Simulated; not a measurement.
Ga₄₇VO₇₂: several calculations on one system

**1. Relaxation**

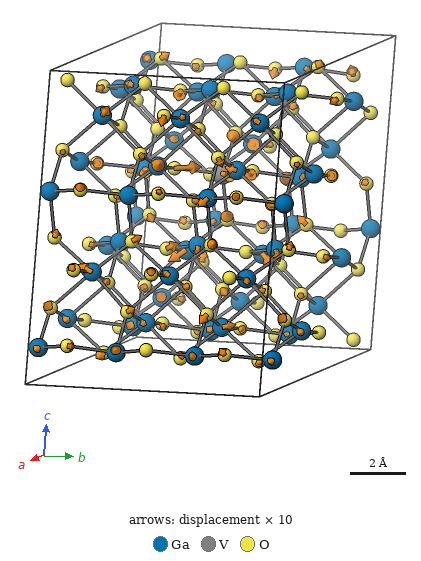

A relaxation of a defect cell of composition Ga₄₇VO₇₂ (cell charge +1). The starting structure is drawn; orange arrows show the displacements, 10 times their true length.

A ball-and-stick model of the cell of the calculation, seen slightly off an axis.

Computed with DFT, PBEsol, PAW, plane waves. Set-up: plane-wave cutoff 420 eV; k-point mesh 1 × 1 × 1; mesh shifted by (0.25, 0.25, 0.25); collinear spin; atoms relaxed in a fixed cell; force threshold 0.03 eV/Å; at most 80 steps.

> What happened in the run?

After 5 geometry steps the energy has fallen by 1.897 eV per cell of the calculation. The largest force component goes from 2.7 to 0.014 eV/Å. The atom that moves furthest is an O atom (0.11 Å along [−2 3 0]). Largest moves by element: O 0.11 Å, V 0.10 Å, Ga 0.09 Å. The cell doesn't change. Among the contacts that change: Ga–O 1.883 → 2.029 Å, Ga–O 1.933 → 2.071 Å, O–V 1.920 → 1.807 Å, Ga–O 1.911 → 2.017 Å. Among the angles between lasting bonds that change: O–V–O 117.6° → 125.5°, O–Ga–O 175.1° → 169.1°, O–Ga–O 94.8° → 89.1°.

Limits of the set-up: the cell is charged, on a uniform background, and energies carry no finite-size correction.

**2. Relaxation**

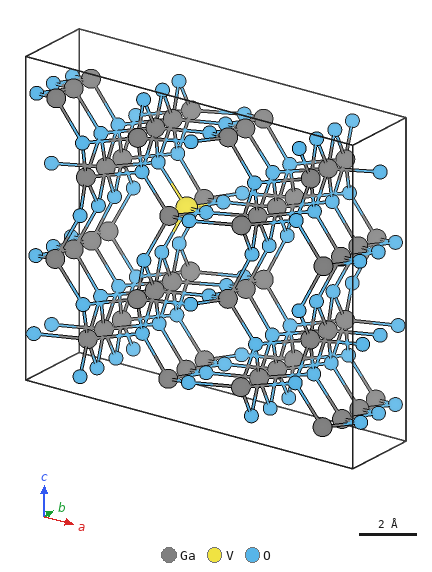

A defect cell of composition Ga47VO72 (cell charge −1), before the relaxation. The picture is a ball-and-stick view of the cell of the calculation, seen slightly off an axis.

Computed with DFT, PBEsol, PAW, plane waves.

Set-up: plane-wave cutoff 420 eV; k-point mesh 1 × 1 × 1; mesh shifted by (0.25, 0.25, 0.25); collinear spin; atoms relaxed in a fixed cell; force threshold 0.03 eV/Å; at most 80 steps.

```
CELL_PARAMETERS angstrom
12.27748 0.00000 0.00088
0.00000 9.14177 0.00000
-2.75718 0.00000 11.28915
ATOMIC_POSITIONS crystal
Ga 0.40803 0.16823 0.10161
Ga 0.41136 0.16675 0.60609
Ga 0.40911 0.50185 0.10155
Ga 0.41049 0.83697 0.10261
Ga 0.40969 0.83317 0.60128
Ga 0.16164 0.16913 0.15652
Ga 0.15662 0.16580 0.65546
Ga 0.15739 0.50120 0.15692
Ga 0.16259 0.50262 0.65975
Ga 0.15782 0.83301 0.15766
Ga 0.15885 0.83506 0.65626
Ga 0.08992 0.99984 0.39904
Ga 0.09205 0.00446 0.89584
Ga 0.09164 0.33676 0.40055
Ga 0.09164 0.33296 0.89821
Ga 0.09212 0.66891 0.39870
Ga 0.09124 0.66410 0.89965
Ga 0.90731 0.00105 0.10333
Ga 0.91054 0.99915 0.60162
Ga 0.91238 0.33557 0.10128
Ga 0.90959 0.33431 0.60197
Ga 0.91119 0.67015 0.10344
Ga 0.90769 0.67073 0.60518
Ga 0.65778 0.00030 0.15869
Ga 0.65888 0.00061 0.65893
Ga 0.65873 0.33603 0.15859
Ga 0.65503 0.33128 0.65668
Ga 0.66099 0.66132 0.15700
Ga 0.65834 0.67050 0.65704
Ga 0.34012 0.00029 0.34359
Ga 0.34214 0.00082 0.84235
Ga 0.33939 0.33654 0.34153
Ga 0.34189 0.33277 0.84557
Ga 0.33877 0.66357 0.34112
Ga 0.34148 0.66207 0.84405
Ga 0.59090 0.16614 0.39903
Ga 0.59106 0.17088 0.89773
Ga 0.59130 0.50029 0.40125
Ga 0.58983 0.50101 0.89674
Ga 0.59229 0.83230 0.40170
Ga 0.59141 0.83177 0.89892
Ga 0.84139 0.17407 0.34130
Ga 0.84450 0.16565 0.84034
Ga 0.84141 0.50346 0.34171
Ga 0.84341 0.49865 0.84261
Ga 0.84078 0.83273 0.34548
Ga 0.84103 0.83695 0.84156
V 0.41117 0.49792 0.60280
O 0.33403 0.16542 0.44714
O 0.33372 0.16167 0.94443
O 0.33463 0.49852 0.44420
O 0.33636 0.50159 0.94555
O 0.33290 0.83604 0.44147
O 0.33268 0.83291 0.94383
O 0.32887 0.16778 0.22024
O 0.32779 0.16825 0.71915
O 0.32638 0.49743 0.22146
O 0.32352 0.49963 0.71940
O 0.32610 0.83388 0.21968
O 0.32861 0.83320 0.71923
O 0.00274 0.16854 0.37116
O 0.00557 0.16975 0.87337
O 0.00230 0.49961 0.37100
O 0.00233 0.50041 0.87530
O 0.00287 0.83357 0.37262
O 0.00637 0.83618 0.86891
O 0.16575 0.99920 0.05617
O 0.16562 0.00130 0.55352
O 0.16358 0.33217 0.05423
O 0.16723 0.33533 0.55641
O 0.16680 0.66659 0.05666
O 0.16267 0.66562 0.55429
O 0.83568 0.99981 0.44343
O 0.83579 0.00175 0.94490
O 0.83535 0.32944 0.44382
O 0.83528 0.33182 0.94633
O 0.83145 0.66408 0.44469
O 0.83637 0.66787 0.94594
O 0.17499 0.99882 0.28153
O 0.17314 0.99908 0.78014
O 0.17400 0.33416 0.27813
O 0.17413 0.33739 0.78143
O 0.17526 0.66635 0.28116
O 0.17373 0.66355 0.77963
O 0.82384 0.00172 0.21736
O 0.82707 0.99997 0.72018
O 0.82677 0.33006 0.21773
O 0.82874 0.33195 0.72074
O 0.82517 0.66893 0.22239
O 0.82900 0.66554 0.72233
O 0.49681 0.00126 0.12888
O 0.49894 0.00122 0.62907
O 0.49692 0.33236 0.13087
O 0.49735 0.33178 0.62613
O 0.49917 0.66574 0.12949
O 0.49529 0.66382 0.62924
O 0.50448 0.99715 0.37297
O 0.50469 0.00379 0.87479
O 0.50632 0.32940 0.37122
O 0.50741 0.33593 0.87457
O 0.50486 0.66770 0.37386
O 0.50229 0.66559 0.87248
O 0.66245 0.16891 0.05675
O 0.66470 0.16510 0.55712
O 0.66616 0.49896 0.05291
O 0.66344 0.49701 0.55494
O 0.66839 0.83340 0.05729
O 0.66380 0.83445 0.55740
O 0.67493 0.16934 0.28129
O 0.67208 0.16687 0.77951
O 0.67240 0.49817 0.28118
O 0.67371 0.50145 0.78353
O 0.67180 0.83741 0.28088
O 0.67168 0.83102 0.77983
O 0.99761 0.16398 0.12899
O 0.99452 0.16610 0.62576
O 0.99705 0.50086 0.12831
O 0.99676 0.49989 0.62662
O 0.99437 0.83520 0.12589
O 0.99505 0.83298 0.62727
```

Question: Where does the relaxation end?

Answer: Over 5 geometry steps the energy falls by 1.186 eV per cell of the calculation. The largest force component goes from 1.5 to 0.011 eV/Å. V48 moves most: 0.14 Å along [−3 1 −1]. By element the largest moves are V 0.14 Å, O 0.08 Å, Ga 0.07 Å. The lattice vectors keep their values. Among the contacts that change: Ga9–O58 1.933 → 2.020 Å, Ga42–O75 1.867 → 1.946 Å, Ga42–O87 2.001 → 2.075 Å, Ga32–O57 2.007 → 2.075 Å. Among the angles between lasting bonds that change: O51–V48–O58 117.6° → 127.2°, O94–V48–O96 112.4° → 104.8°, Ga9–O58–V48 116.3° → 110.4°. The run took 11 s on 1 × NVIDIA GB200 with 8 threads of Arm Neoverse-V2, peak memory 2.3 GiB.

After the run, drawn alike:

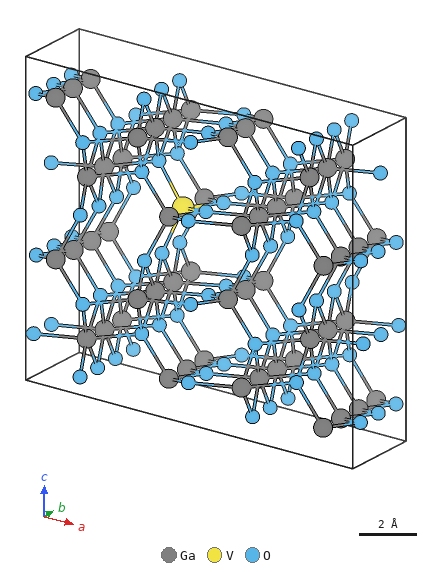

Limits of the set-up: the cell is charged, on a uniform background, and energies carry no finite-size correction.

**3. Defect**

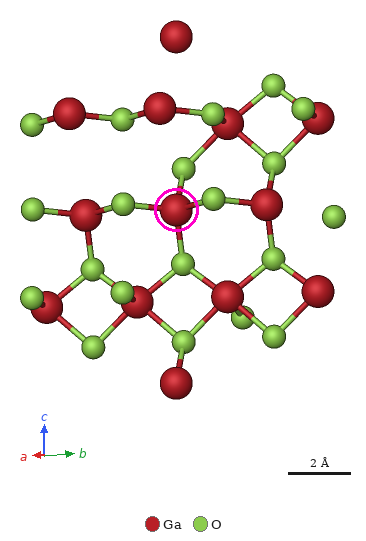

Perfect Ga$_{2}$O$_{3}$. The picture is a ball-and-stick view of the atoms within 6.0 Å of one point, in a slice 3.4 Å thick across the line of sight, seen along [110].

Theory: DFT, PBEsol, PAW, plane waves. Set-up: plane-wave cutoff 420 eV; k-point mesh 1 × 1 × 1; mesh shifted by (0.25, 0.25, 0.25); collinear spin. Fermi-Dirac smearing of 0.01 eV. A uniform background neutralises the charged cell. The axes drawn are those of the host's conventional cell.

A gallium atom is replaced by vanadium at the ringed place, in charge state +1. The supercell has 120 sites, and the atoms are relaxed at the host's cell.

**How do the neighbours respond?**

In the host the Ga atom has 4 O at 1.84 to 1.89 Å; the V atom ends with 4 O at 1.76 to 1.81 Å. Of the host's atoms, an oxygen atom moves furthest from its site, by 0.09 Å. The V atom itself moves 0.08 Å from where it was put. The cell's net moment is 1.00 μB.

The relaxed defect, seen from the same direction:

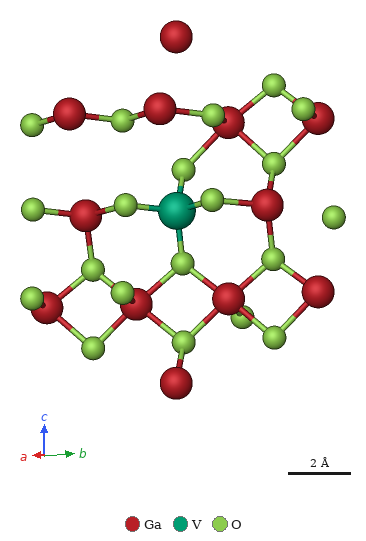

Limits of the set-up: the cell is charged, on a uniform background, and energies carry no finite-size correction.

**4. Defect**

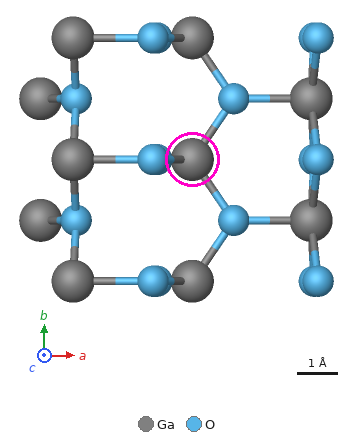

Perfect Ga2O3. A ball-and-stick model of the atoms within 4.6 Å of one point, in a slice 4.2 Å thick across the line of sight, seen along the c axis.

Theory: DFT, PBEsol, PAW, plane waves. (plane-wave cutoff 420 eV; k-point mesh 1 × 1 × 1; mesh shifted by (0.25, 0.25, 0.25); collinear spin) Fermi-Dirac smearing of 0.01 eV. A uniform background neutralises the charged cell. The axes drawn are those of the host's conventional cell.

A gallium atom is replaced by vanadium at the ringed place, in charge state +2. The supercell has 120 sites, and the atoms are relaxed at the host's cell.

**How do the neighbours respond?**

In the host the Ga atom has 4 O at 1.84 to 1.89 Å; the V atom ends with 4 O at 1.71 to 1.73 Å. Of the host's atoms, an oxygen atom moves furthest from its site, by 0.18 Å. The cell ends without a net magnetic moment.

The relaxed defect, seen from the same direction:

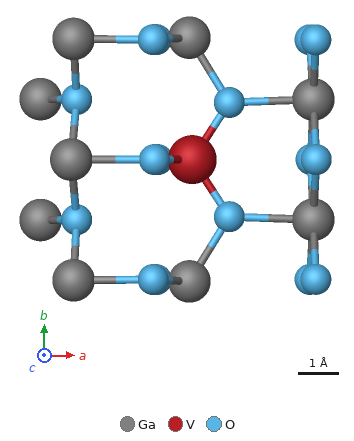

Limits of the set-up: the cell is charged, on a uniform background, and energies carry no finite-size correction.
